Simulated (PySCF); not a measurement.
**Two runs on C4H6GeO**

System: C4H6GeO, SMILES [GeH3][c]1ccco1.
Method of run A: GIAO WP04/pcSseg-1 NMR shielding, non-relativistic, gas phase (PySCF 2.14.0).

The geometry comes from this level: PBE0-D3(BJ)/def2-SVP. Text and figures count atoms from 1; the logs count them from 0 in places.

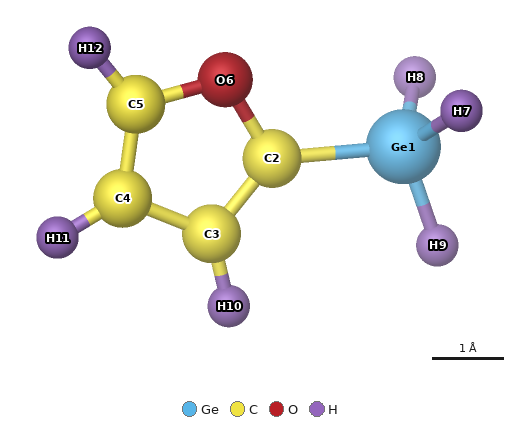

The structure (ball-and-stick view, seen at a tilt; atoms are numbered from 1 in the order of the input). Sticks mark near contacts. Bond lengths as drawn: C–C 1.36 to 1.43 Å, C–Ge 1.93 Å, C–H 1.09 Å, C–O 1.34 to 1.36 Å and Ge–H 1.54 Å.

### The input, run A
```
{"job": {"kind": "nmr", "xc": "WP04", "basis": "pcSseg-1", "pop": false}, "charge": 0, "multiplicity": 1}
Ge     2.110099     0.067059    -0.084399
C      0.187602     0.021707     0.106266
C     -0.640465     0.133122     1.192383
C     -1.977129     0.015353     0.702950
C     -1.861655    -0.155344    -0.644610
O     -0.567687    -0.153575    -1.011479
H      2.531449     1.231703    -0.997131
H      2.620162    -1.251393    -0.690973
H      2.695210     0.262162     1.323123
H     -0.326906     0.281526     2.223960
H     -2.901026     0.053303     1.275956
H     -2.587934    -0.286649    -1.443097
```

The first line tells a small driver script what to run in PySCF; the rest is the geometry in Å.

Hardware: 1 CPU thread, shared host.

### Output (run A)
```
coarse grid: 48152 points
cycle   1  E = -2324.3946437508  dE =  2.181e-01  |g| = 7.963e-01  |ddm| = 3.384e+00
cycle   2  E = -2324.2361947100  dE =  1.584e-01  |g| = 1.187e+00  |ddm| = 1.303e+00
cycle   3  E = -2324.4918230714  dE = -2.556e-01  |g| = 2.439e-01  |ddm| = 8.582e-01
cycle   4  E = -2324.5005547984  dE = -8.732e-03  |g| = 1.169e-01  |ddm| = 2.364e-01
cycle   5  E = -2324.5036825516  dE = -3.128e-03  |g| = 3.168e-02  |ddm| = 1.109e-01
cycle   6  E = -2324.5039352261  dE = -2.527e-04  |g| = 8.639e-03  |ddm| = 3.371e-02
cycle   7  E = -2324.5039518009  dE = -1.657e-05  |g| = 1.468e-03  |ddm| = 6.892e-03
cycle   8  E = -2324.5039520457  dE = -2.449e-07  |g| = 8.659e-04  |ddm| = 1.638e-03
final grid: 101312 points
cycle   9  E = -2324.5038755108  dE =  5.839e-07  |g| = 1.764e-03  |ddm| = 2.669e-03
cycle  10  E = -2324.5038725915  dE =  2.919e-06  |g| = 3.783e-03  |ddm| = 4.406e-03
cycle  11  E = -2324.5038763025  dE = -3.711e-06  |g| = 1.539e-04  |ddm| = 3.032e-03
cycle  12  E = -2324.5038763054  dE = -2.899e-09  |g| = 2.486e-05  |ddm| = 1.015e-04
cycle  13  E = -2324.5038763055  dE = -1.378e-10  |g| = 7.383e-06  |ddm| = 2.414e-05
converged SCF energy = -2324.5038763055

GIAO shielding tensors (ppm)
atom      isotropic    diamagn.    paramagn.     s11        s22        s33       span
  0 Ge    1515.794    2759.401   -1243.607   1482.568   1496.813   1568.002     85.433
  1 C       15.124     259.531    -244.407    -58.357     13.926     89.802    148.160
  2 C       42.695     255.355    -212.660    -58.156     48.166    138.074    196.230
  3 C       55.566     256.710    -201.144    -31.174     50.097    147.774    178.948
  4 C       19.439     252.046    -232.607    -60.344     24.471     94.189    154.534
  5 O        9.532     400.967    -391.436   -118.265    -88.308    235.168    353.433
  6 H       27.565      28.230      -0.665     21.655     23.022     38.018     16.363
  7 H       27.569      28.234      -0.665     21.645     23.042     38.020     16.374
  8 H       27.775      28.728      -0.953     21.302     23.994     38.028     16.726
  9 H       24.903      32.927      -8.024     22.575     23.988     28.146      5.572
 10 H       25.270      30.900      -5.629     23.424     26.105     26.282      2.858
 11 H       24.138      29.977      -5.839     21.474     24.694     26.244      4.770
```

The input of run B differs as follows (lines with − go, lines with + come):
```diff
-"xc": "WP04"
+"xc": "B97-2"
```

How does run B compare with run A?

The total energies belong to different methods, so their difference says nothing on which is more stable or more accurate. The HOMO goes from −7.81 to −6.49 eV. The LUMO goes from −2.23 to −0.18 eV. The dipole moment goes from 0.84 to 0.80 D. Of all shieldings, the largest change is that of Ge1, by +57.1 ppm. The functional changes from WP04 to B97-2. Exact exchange removes part of the self-interaction error of semilocal functionals, which pushes filled and empty levels apart. The SCF takes 12 iterations against 13.

### Output (run B)
```
coarse grid: 48152 points
cycle   1  E = -2308.3744014426  dE =  2.697e-01  |g| = 8.373e-01  |ddm| = 3.374e+00
cycle   2  E = -2308.3347932915  dE =  3.961e-02  |g| = 9.146e-01  |ddm| = 9.260e-01
cycle   3  E = -2308.4368675109  dE = -1.021e-01  |g| = 1.490e-01  |ddm| = 5.771e-01
cycle   4  E = -2308.4397631607  dE = -2.896e-03  |g| = 7.427e-02  |ddm| = 1.072e-01
cycle   5  E = -2308.4406511408  dE = -8.880e-04  |g| = 1.554e-02  |ddm| = 5.769e-02
cycle   6  E = -2308.4407082194  dE = -5.708e-05  |g| = 5.392e-03  |ddm| = 1.801e-02
cycle   7  E = -2308.4407149243  dE = -6.705e-06  |g| = 4.946e-04  |ddm| = 4.414e-03
final grid: 101312 points
cycle   8  E = -2308.4406459611  dE =  2.475e-08  |g| = 6.491e-04  |ddm| = 1.361e-03
cycle   9  E = -2308.4406457451  dE =  2.161e-07  |g| = 1.131e-03  |ddm| = 1.462e-03
cycle  10  E = -2308.4406460614  dE = -3.163e-07  |g| = 1.192e-04  |ddm| = 9.906e-04
cycle  11  E = -2308.4406460645  dE = -3.148e-09  |g| = 2.938e-05  |ddm| = 1.118e-04
cycle  12  E = -2308.4406460646  dE = -1.310e-10  |g| = 9.276e-06  |ddm| = 2.419e-05
converged SCF energy = -2308.4406460646

GIAO shielding tensors (ppm)
atom      isotropic    diamagn.    paramagn.     s11        s22        s33       span
  0 Ge    1572.895    2754.962   -1182.067   1532.083   1550.258   1636.345    104.262
  1 C       33.980     258.810    -224.830    -36.621     34.631    103.931    140.553
  2 C       57.934     254.572    -196.638    -39.735     64.033    149.504    189.239
  3 C       70.731     256.685    -185.954    -13.767     66.179    159.779    173.546
  4 C       34.497     251.762    -217.265    -43.019     39.831    106.680    149.699
  5 O       15.919     398.530    -382.611   -121.291    -79.878    248.927    370.218
  6 H       26.904      27.402      -0.498     20.775     22.214     37.724     16.949
  7 H       26.909      27.405      -0.496     20.766     22.236     37.725     16.959
  8 H       27.109      27.919      -0.810     20.438     23.234     37.657     17.219
  9 H       24.521      32.444      -7.923     21.993     23.881     27.689      5.696
 10 H       24.890      30.798      -5.908     22.925     25.406     26.339      3.414
 11 H       23.724      29.736      -6.011     20.918     24.470     25.785      4.867
```

### The two runs side by side

```tsv
quantity	run A	run B
outcome	converged	converged
total energy (hartree)	−2324.503876	−2308.440646
HOMO (eV)	−7.81	−6.49
LUMO (eV)	−2.23	−0.18
dipole moment (D)	0.84	0.80
shielding of Ge1 (ppm)	1515.8	1572.9
shielding of C2 (ppm)	15.1	34.0
shielding of C3 (ppm)	42.7	57.9
shielding of C4 (ppm)	55.6	70.7
shielding of C5 (ppm)	19.4	34.5
shielding of O6 (ppm)	9.5	15.9
shielding of H9 (ppm)	27.8	27.1
SCF iterations	13	12
basis functions	156	156
wall time (shared host)	16 s	15 s
```

For both runs: Spin–orbit coupling is left out, which matters for the heavy atoms.
